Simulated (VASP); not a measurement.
# Electron bands of Ag(110)

Ag(110) as a slab 9 Å thick, a = 4.090 Å and b = 2.892 Å in the plane. These bands were computed with PBE in VASP (a plane-wave cutoff of 300 eV and 12 × 18 × 1 k-points). Dots are the computed points. Zero is the Fermi level.

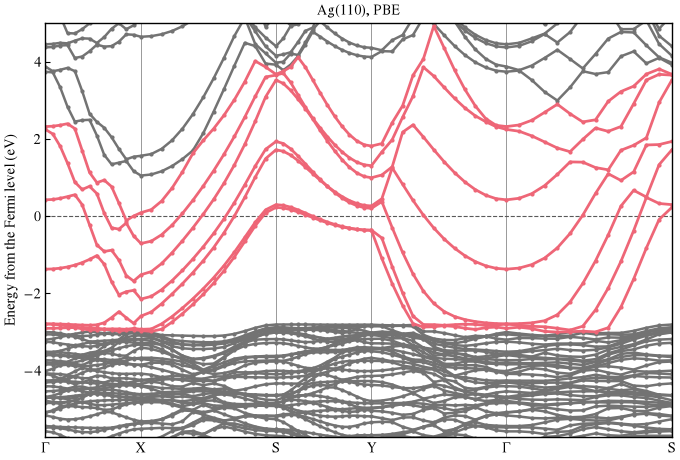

Seven bands cross the Fermi level on these lines, so there is no gap. The lowest of them runs from −3.01 eV between Γ and S (about 31 % of the way from Γ) to 0.22 eV at S. Another, higher up, runs from −2.96 eV between Γ and S (about 38 % of the way from Γ) to 0.48 eV between S and Γ (about 15 % of the way from S). Spin–orbit coupling isn't included.

Measured cost: 3.2 min on 2 MPI ranks of AMD EPYC 9R45 (Zen 5), shared host (VASP, SCF, bands and DOS, PBE, Ag, 7 atoms, k-mesh 12×18×1, cutoff 300 eV).
